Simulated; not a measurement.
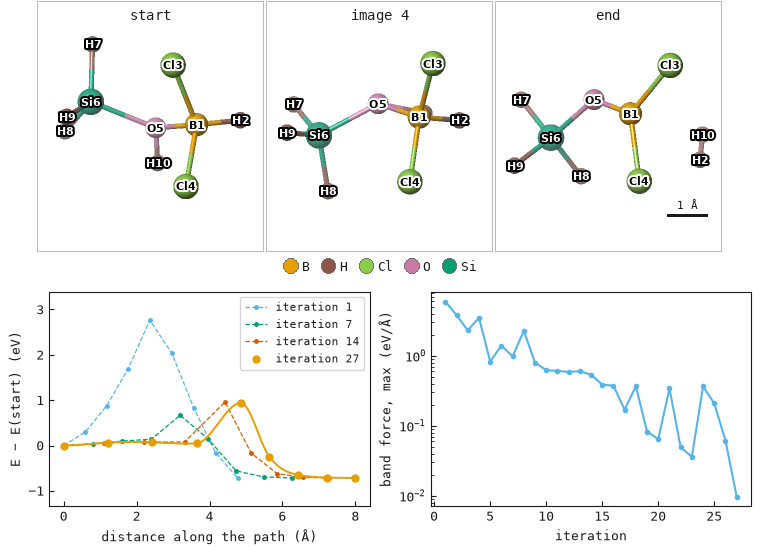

A search for the minimum-energy path of BSiH5OCl2 by the nudged elastic band. Images are numbered from 0 (start) to 8 (end). The plot follows the band through its iterations. Style: ball-and-stick. Shown at a tilt.

These are results of RKS PBE-D4/def2-SVP, not measurements. Set-up: 7 movable images; climbing image; force threshold 0.03 eV/Å; iteration limit 60; starting path through a guess of the saddle point.

Question: Did the band converge, and can the barrier be trusted?

Answer: The run is converged, with reservations. The band converged in 27 iterations. The largest component of the band force went from 6 to 0.0097 eV/Å. The climbing image converged on the top of the path. Its vibrational analysis gives one imaginary mode (1255i cm⁻¹), as a transition state must have. The first iteration put the highest image at 2.76 eV. The energy climbs by 0.94 eV to image 4 and then falls by 1.66 eV, so the end point sits at −0.71 eV.

Wall time of the runs: PBE-D4/def2-SVP vibrational analysis, 74 s; PBE-D4/def2-SVP path search (10 atoms), 6.4 min. They ran on 2 threads of Arm Neoverse V1. Each time covers all that its run computed. The hosts were shared, so the times are rough. The program was a development build.
